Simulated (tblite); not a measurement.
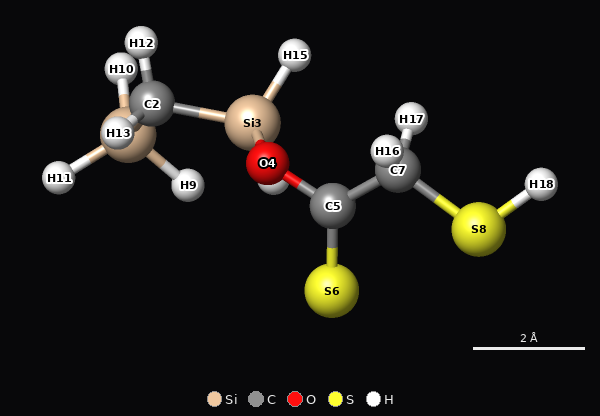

*The starting structure (ball-and-stick view, seen at a tilt; atoms are numbered from 1 in the order of the input).*

C₃H₁₀OS₂Si₂: geometry relaxation

C₃H₁₀OS₂Si₂, SMILES [SiH3]C[SiH2]OC(=S)CS, computed with GFN2-xTB geometry optimisation, gas phase (tblite 0.8.0).

It belongs to a series of runs on one base structure; here: H on C replaced by SH.

Input:
```
{"job": {"kind": "relax", "xc": "GFN2-xTB", "basis": "xTB"}, "charge": 0, "multiplicity": 1}
Si    -3.394400    -0.616600    -0.693300
C     -2.236000     0.502400     0.265600
Si    -0.576100     0.345400    -0.556500
O      0.645500     0.164400     0.635300
C      1.835900    -0.454500     0.211100
S      1.868700    -2.083500     0.131700
C      2.959300     0.425100    -0.164400
S      4.435300    -0.481800    -0.705500
H     -2.561200    -1.564100    -1.472600
H     -4.240400     0.219700    -1.559300
H     -4.179700    -1.392000     0.285900
H     -2.620400     1.548600     0.170300
H     -2.185600     0.218500     1.354800
H     -0.589600    -0.907100    -1.335800
H     -0.383000     1.460300    -1.472600
H      3.297300     1.069400     0.689900
H      2.630300     1.123200    -0.956400
H      5.285200     0.428800    -1.369600
```

The first line tells a small driver script what to run in tblite; the rest is the geometry in Å.

Run on 1 CPU thread, shared host.

Run as:
```bash
OMP_NUM_THREADS=1 python <driver script> task.json out
```

The program's output:
```
step      E/eV     max force
  0    -694.68865    2.364
  1    -694.92888    1.396
  2    -695.02142    0.811
  3    -695.08220    0.866
  4    -695.17532    0.773
  5    -695.22565    0.535
  6    -695.25822    0.350
  7    -695.27642    0.269
  8    -695.28939    0.268
  9    -695.29802    0.229
 10    -695.30657    0.242
 11    -695.31678    0.254
 12    -695.32955    0.290
 13    -695.34189    0.268
 14    -695.35117    0.196
 15    -695.35852    0.190
 16    -695.36698    0.226
 17    -695.37786    0.281
 18    -695.39005    0.300
 19    -695.40104    0.254
 20    -695.41036    0.324
 21    -695.41884    0.308
 22    -695.42565    0.189
 23    -695.43079    0.153
 24    -695.43510    0.172
 25    -695.43904    0.160
 26    -695.44299    0.140
 27    -695.44697    0.151
 28    -695.45084    0.171
 29    -695.45477    0.156
 30    -695.45894    0.158
 31    -695.46306    0.162
 32    -695.46669    0.131
 33    -695.46956    0.109
 34    -695.47175    0.123
 35    -695.47343    0.092
 36    -695.47471    0.077
 37    -695.47584    0.079
 38    -695.47699    0.091
 39    -695.47822    0.101
 40    -695.47956    0.095
 41    -695.48129    0.120
 42    -695.48358    0.130
 43    -695.48600    0.149
 44    -695.48784    0.122
 45    -695.48962    0.083
 46    -695.49118    0.093
 47    -695.49301    0.116
 48    -695.49499    0.120
 49    -695.49688    0.099
 50    -695.49859    0.108
 51    -695.50062    0.124
 52    -695.50422    0.190
 53    -695.51145    0.261
 54    -695.51731    0.339
 55    -695.51997    0.517
 56    -695.51598    0.895
 57    -695.53774    0.203
 58    -695.54469    0.206
 59    -695.55345    0.226
 60    -695.57171    0.286
 61    -695.59399    0.323
 62    -695.60840    0.254
 63    -695.62783    0.310
 64    -695.63817    0.202
 65    -695.64813    0.325
 66    -695.65679    0.239
 67    -695.66794    0.186
 68    -695.67228    0.190
 69    -695.67654    0.172
 70    -695.68035    0.138
 71    -695.68380    0.128
 72    -695.68670    0.122
 73    -695.68922    0.126
 74    -695.69178    0.143
 75    -695.69541    0.165
 76    -695.70067    0.209
 77    -695.70708    0.214
 78    -695.71322    0.180
 79    -695.71813    0.142
 80    -695.72179    0.124
 81    -695.72458    0.141
 82    -695.72686    0.124
 83    -695.72868    0.099
 84    -695.73028    0.102
 85    -695.73169    0.087
 86    -695.73284    0.074
 87    -695.73351    0.053
 88    -695.73396    0.061
 89    -695.73439    0.059
 90    -695.73502    0.066
 91    -695.73598    0.096
 92    -695.73727    0.102
 93    -695.73858    0.091
 94    -695.73971    0.077
 95    -695.74080    0.081
 96    -695.74227    0.107
 97    -695.74427    0.111
 98    -695.74631    0.142
 99    -695.74794    0.128
100    -695.74980    0.100
101    -695.75136    0.089
102    -695.75341    0.101
103    -695.75613    0.104
104    -695.75779    0.098
105    -695.75861    0.097
106    -695.75938    0.072
107    -695.76005    0.058
108    -695.76154    0.065
109    -695.76264    0.069
110    -695.76375    0.076
111    -695.76481    0.069
112    -695.76592    0.074
113    -695.76729    0.115
114    -695.76906    0.093
115    -695.77080    0.120
116    -695.77162    0.159
117    -695.77359    0.092
118    -695.77499    0.089
119    -695.77753    0.117
120    -695.77980    0.114
121    -695.78146    0.106
122    -695.78293    0.077
123    -695.78384    0.083
124    -695.78487    0.110
125    -695.78627    0.118
126    -695.78800    0.123
127    -695.78917    0.089
128    -695.79022    0.073
129    -695.79087    0.051
130    -695.79128    0.063
131    -695.79150    0.030
132    -695.79164    0.029
133    -695.79173    0.023
134    -695.79182    0.019
135    -695.79189    0.020
136    -695.79199    0.020
137    -695.79211    0.026
138    -695.79224    0.025
139    -695.79235    0.024
140    -695.79245    0.023
141    -695.79256    0.018
142    -695.79268    0.028
143    -695.79283    0.034
144    -695.79302    0.038
145    -695.79330    0.038
146    -695.79372    0.056
147    -695.79436    0.073
148    -695.79490    0.101
149    -695.79611    0.082
150    -695.79726    0.082
151    -695.79970    0.187
152    -695.80001    0.214
153    -695.80369    0.172
154    -695.80477    0.368
155    -695.80702    0.101
156    -695.80881    0.140
157    -695.81145    0.236
158    -695.81383    0.237
159    -695.81923    0.135
160    -695.79336    1.053
161    -695.82250    0.107
162    -695.82462    0.088
163    -695.82928    0.392
164    -695.83225    0.213
165    -695.83582    0.154
166    -695.84004    0.103
167    -695.83070    0.652
168    -695.84513    0.203
169    -695.84776    0.118
170    -695.83797    0.701
171    -695.85156    0.089
172    -695.85335    0.078
173    -695.85465    0.310
174    -695.85708    0.087
175    -695.85808    0.072
176    -695.86166    0.081
177    -695.86335    0.100
178    -695.86542    0.112
179    -695.86830    0.132
180    -695.86987    0.104
181    -695.87130    0.183
182    -695.87291    0.108
183    -695.87415    0.078
184    -695.87521    0.076
185    -695.87584    0.083
186    -695.87654    0.090
187    -695.87724    0.080
188    -695.87797    0.069
189    -695.87857    0.061
190    -695.87913    0.065
191    -695.87972    0.066
192    -695.88028    0.061
193    -695.88089    0.055
194    -695.88174    0.058
195    -695.88296    0.078
196    -695.88420    0.097
197    -695.88570    0.087
198    -695.88726    0.077
199    -695.88891    0.100
200    -695.89068    0.127
201    -695.89241    0.113
202    -695.89385    0.173
203    -695.89574    0.105
204    -695.89714    0.056
205    -695.89784    0.093
206    -695.89854    0.065
207    -695.89911    0.039
208    -695.89956    0.046
209    -695.89986    0.039
210    -695.90009    0.040
211    -695.90025    0.040
212    -695.90047    0.032
213    -695.90070    0.039
214    -695.90092    0.034
215    -695.90110    0.025
216    -695.90127    0.025
217    -695.90142    0.028
218    -695.90159    0.028
219    -695.90179    0.029
220    -695.90201    0.036
221    -695.90225    0.034
222    -695.90243    0.024
223    -695.90253    0.028
224    -695.90259    0.022
225    -695.90267    0.021
226    -695.90279    0.028
227    -695.90299    0.035
228    -695.90326    0.039
229    -695.90353    0.035
230    -695.90376    0.033
231    -695.90397    0.025
232    -695.90421    0.038
233    -695.90448    0.045
234    -695.90476    0.040
235    -695.90504    0.055
236    -695.90532    0.055
237    -695.90564    0.046
238    -695.90598    0.044
239    -695.90638    0.058
240    -695.90675    0.068
241    -695.90713    0.059
242    -695.90734    0.032
243    -695.90752    0.026
244    -695.90763    0.026
245    -695.90774    0.018
246    -695.90780    0.016
247    -695.90783    0.019
248    -695.90786    0.016
249    -695.90791    0.014
250    -695.90795    0.014
251    -695.90799    0.013
252    -695.90802    0.012
253    -695.90805    0.014
254    -695.90808    0.013
255    -695.90812    0.010
```

Trajectory as extended XYZ (Å, eV, eV/Å), 6 of the 256 frames kept, from step=0 to step=255:
```
18
Properties=species:S:1:pos:R:3:forces:R:3 step=0 energy=-694.68865
Si   -3.3944   -0.6166   -0.6933   -0.5720  -0.7240  -0.0500
C    -2.2360    0.5024    0.2656   -0.1750   0.7830   1.1960
Si   -0.5761    0.3454   -0.5565    0.9920  -0.4970   0.6330
O     0.6455    0.1644    0.6353    1.1690  -0.3510  -2.0240
C     1.8359   -0.4545    0.2111   -1.7590  -0.3750   0.7260
S     1.8687   -2.0835    0.1317    0.1620   0.7140   0.0540
C     2.9593    0.4251   -0.1644    0.3190   1.6850   0.2490
S     4.4353   -0.4818   -0.7055    0.8470  -0.4280  -0.5640
H    -2.5612   -1.5641   -1.4726   -0.6190   0.1180   0.0370
H    -4.2404    0.2197   -1.5593    0.0950  -0.1770   0.0490
H    -4.1797   -1.3920    0.2859   -0.0260   0.1200  -0.2220
H    -2.6204    1.5486    0.1703    0.4360  -0.8050   0.4190
H    -2.1856    0.2185    1.3548   -0.1630   0.4510  -1.0790
H    -0.5896   -0.9071   -1.3358    0.5180   0.2920   0.0990
H    -0.3830    1.4603   -1.4726    0.3660   0.1630  -0.0030
H     3.2973    1.0694    0.6899   -0.4550  -0.4330  -0.3670
H     2.6303    1.1232   -0.9564    0.0410  -0.2640   0.1550
H     5.2852    0.4288   -1.3696   -1.1760  -0.2730   0.6920
18
Properties=species:S:1:pos:R:3:forces:R:3 step=51 energy=-695.50062
Si   -3.6288   -0.6035   -0.5478   -0.0060   0.0090  -0.0070
C    -2.0814    0.2251    0.1891   -0.0080  -0.0090   0.0120
Si   -0.6221    0.3024   -1.0068    0.0530  -0.0160   0.0350
O     0.7276    0.2466   -0.0662    0.0760   0.0680  -0.0090
C     1.8603   -0.3774    0.1457   -0.0070   0.0180   0.0360
S     1.9538   -1.9122    0.6637   -0.0260   0.0100  -0.0610
C     3.0635    0.4923   -0.0806   -0.0290   0.0600   0.0030
S     4.4819   -0.4840   -0.6879    0.0500  -0.0400  -0.0250
H    -3.2203   -1.8205   -1.2588   -0.0940   0.0460   0.0670
H    -4.2478    0.3317   -1.4927    0.0160  -0.0270   0.0070
H    -4.5840   -0.9225    0.5202    0.0520   0.0090  -0.0420
H    -2.3266    1.2299    0.5323   -0.0640   0.0050  -0.0340
H    -1.7751   -0.3191    1.0826   -0.0130  -0.0750   0.0040
H    -0.5652   -0.7991   -1.9615    0.0300  -0.0300   0.0120
H    -0.4609    1.5916   -1.6821   -0.0330  -0.0140  -0.0080
H     3.3618    0.9824    0.8483   -0.0050  -0.0460   0.0970
H     2.8077    1.2578   -0.8117    0.0080   0.0620  -0.0990
H     5.2466    0.5846   -0.9269    0.0010  -0.0300   0.0140
18
Properties=species:S:1:pos:R:3:forces:R:3 step=102 energy=-695.75341
Si   -3.6283   -0.4910   -0.3884    0.0370   0.0150  -0.0580
C    -1.8297   -0.1394    0.1149   -0.0020   0.0480   0.0870
Si   -0.6525    0.1327   -1.3347   -0.0250  -0.0440   0.0430
O     0.8771    0.5939   -0.8447   -0.0490   0.0070   0.0010
C     1.7166   -0.0308   -0.0676    0.0850  -0.0540  -0.0040
S     1.3870   -1.4327    0.6919    0.0050   0.0410  -0.0120
C     3.0431    0.6495    0.0677   -0.0050   0.0430  -0.0230
S     4.3080   -0.2808   -0.9021   -0.0190   0.0100   0.0000
H    -3.7595   -1.8651   -0.8644    0.0010  -0.0320  -0.0220
H    -4.0080    0.4330   -1.4623   -0.0190  -0.0170   0.0560
H    -4.4747   -0.2960    0.7886   -0.0590   0.0110   0.0130
H    -1.8217    0.7478    0.7531    0.0290  -0.0200  -0.0090
H    -1.4675   -0.9606    0.7375   -0.0400   0.0490  -0.0330
H    -0.4873   -1.0750   -2.1304    0.0060  -0.0370  -0.0600
H    -0.9125    1.3507   -2.0874   -0.0030   0.0010  -0.0450
H     3.3678    0.6525    1.1066    0.0210  -0.0100  -0.0040
H     2.9798    1.6597   -0.3424    0.0410  -0.0140   0.0700
H     5.3534    0.3579   -0.3770   -0.0040   0.0010  -0.0010
18
Properties=species:S:1:pos:R:3:forces:R:3 step=153 energy=-695.80369
Si   -3.6102   -0.4290   -0.4206    0.0020  -0.0250   0.0130
C    -1.8263   -0.0236    0.0920    0.0390   0.0460   0.0020
Si   -0.5856   -0.0632   -1.3337   -0.1350   0.1010  -0.0330
O     0.8973    0.5140   -0.8274    0.0540   0.0130   0.0210
C     1.7341   -0.0546   -0.0074    0.0470  -0.0440  -0.0050
S     1.4444   -1.4771    0.7319    0.0100  -0.0200   0.0060
C     3.0149    0.6833    0.2090    0.0260  -0.0340   0.0570
S     4.0736    0.5121   -1.2990    0.0480   0.0320   0.0560
H    -3.6615   -1.7652   -1.0158   -0.0060   0.0330   0.0050
H    -4.0558    0.5686   -1.3958   -0.0040  -0.0220   0.0060
H    -4.4708   -0.3835    0.7670    0.0180   0.0070  -0.0270
H    -1.8075    0.9656    0.5550   -0.0110  -0.0180  -0.0070
H    -1.5060   -0.7224    0.8649   -0.0320  -0.0270   0.0240
H    -0.4051   -1.4044   -1.8683    0.0230  -0.0310  -0.0390
H    -0.7978    0.9762   -2.3361    0.0180  -0.0680   0.0250
H     3.5614    0.2684    1.0505   -0.0190  -0.0100   0.0050
H     2.8175    1.7446    0.3598    0.0360   0.0640  -0.0680
H     5.1745    0.0963   -0.6673   -0.1140   0.0020  -0.0390
18
Properties=species:S:1:pos:R:3:forces:R:3 step=204 energy=-695.89714
Si   -3.5908   -0.3857   -0.4744    0.0270   0.0200   0.0120
C    -1.8090   -0.0443    0.0952   -0.0090  -0.0150   0.0010
Si   -0.5176   -0.1716   -1.2781    0.0040   0.0180   0.0270
O     0.9144    0.4909   -0.7264    0.0150   0.0440  -0.0230
C     1.8393   -0.0298    0.0278   -0.0210   0.0080   0.0290
S     1.7743   -1.5490    0.6150    0.0130  -0.0470   0.0280
C     3.0104    0.8536    0.3103   -0.0080   0.0210  -0.0120
S     4.1353    0.8602   -1.1400   -0.0150  -0.0240   0.0080
H    -3.6866   -1.7608   -0.9575   -0.0170  -0.0170  -0.0110
H    -3.9570    0.5439   -1.5435    0.0250  -0.0060  -0.0060
H    -4.4817   -0.1812    0.6699   -0.0260  -0.0190   0.0100
H    -1.7695    0.9539    0.5366    0.0190  -0.0340   0.0030
H    -1.5620   -0.7458    0.8951    0.0070   0.0460  -0.0060
H    -0.2713   -1.5430   -1.7018   -0.0220  -0.0210  -0.0280
H    -0.7059    0.7573   -2.3827    0.0090   0.0110  -0.0010
H     3.5728    0.5122    1.1782   -0.0390  -0.0030  -0.0150
H     2.6941    1.8896    0.4290    0.0180   0.0200   0.0000
H     4.4020   -0.4441   -1.0938    0.0210  -0.0050  -0.0180
18
Properties=species:S:1:pos:R:3:forces:R:3 step=255 energy=-695.90812
Si   -3.5625   -0.4737   -0.4239    0.0000   0.0070  -0.0060
C    -1.7804   -0.0681    0.0981   -0.0030   0.0010  -0.0020
Si   -0.5494   -0.0335   -1.3344    0.0010  -0.0070  -0.0070
O     0.9060    0.6075   -0.8125    0.0080  -0.0040   0.0010
C     1.7895    0.0729   -0.0192   -0.0010   0.0040   0.0050
S     1.6296   -1.4105    0.6416   -0.0060   0.0060   0.0040
C     3.0111    0.8973    0.2259    0.0020  -0.0010   0.0020
S     4.2629    0.5095   -1.0593   -0.0030   0.0010   0.0030
H    -3.6156   -1.8136   -1.0054    0.0020  -0.0080   0.0000
H    -4.0011    0.5066   -1.4187    0.0000  -0.0010   0.0060
H    -4.4280   -0.4064    0.7569    0.0020   0.0000  -0.0050
H    -1.7720    0.9009    0.6005   -0.0040   0.0050   0.0030
H    -1.4574   -0.7968    0.8430    0.0030  -0.0030  -0.0010
H    -0.3003   -1.3561   -1.8966    0.0000   0.0070   0.0030
H    -0.7991    0.9920   -2.3374   -0.0010  -0.0020   0.0080
H     3.4491    0.6866    1.2001   -0.0040   0.0000  -0.0040
H     2.7979    1.9596    0.1105    0.0040  -0.0030  -0.0030
H     4.4111   -0.7678   -0.7107    0.0010  -0.0020  -0.0090
```

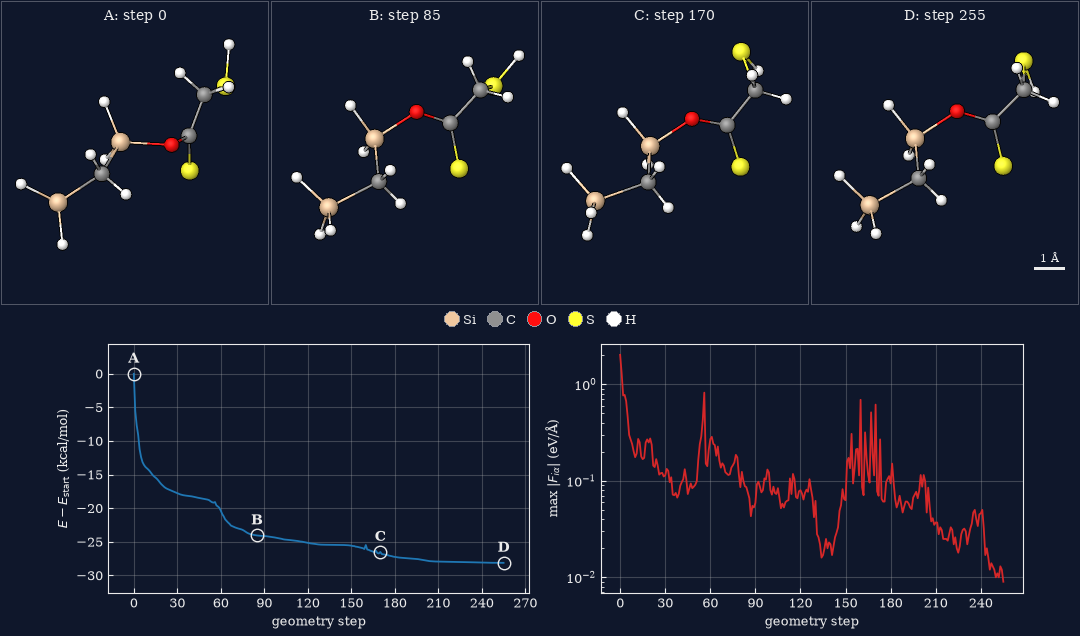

*Frames of the relaxation (ball-and-stick view, seen at a tilt) above the curves, on which the letters mark them (steps are counted from 0).*

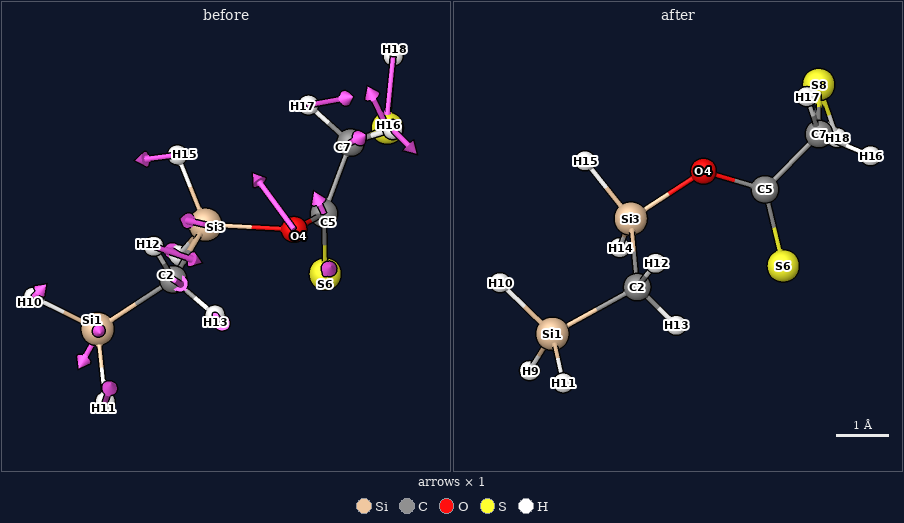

*Before (left) and after (right) the relaxation, at one scale (ball-and-stick view, seen at a tilt). The pink arrows give the displacements, at true length.*

The atom that moves furthest after the best rigid fit is H18 (1.59 Å). By element the largest moves are H 1.59 Å, O 1.52 Å, S 1.10 Å, Si 0.85 Å, C 0.77 Å. Among the contacts that change: O4–C5 1.407 → 1.302 Å, S8–H18 1.412 → 1.332 Å, Si3–O4 1.716 → 1.674 Å, C2–H13 1.127 → 1.091 Å. Among the angles that change: O4–Si3–H15 115.0° → 95.4°, Si3–O4–C5 116.1° → 128.5°, C7–S8–H18 107.9° → 95.5°. After 255 geometry steps the energy has fallen by 28.1 kcal/mol. Largest force component: 2 eV/Å at the start, 0.009 eV/Å at the end. (Atoms are counted from 1 in the order of the input.)

Summary:

| quantity | value |
| --- | --- |
| outcome | converged |
| total energy | −695.9081 eV |
| wall time | 2.4 s |
| peak memory | 0.18 GiB |

Hardware: one thread of Arm Neoverse V2. The machine was shared with other jobs.
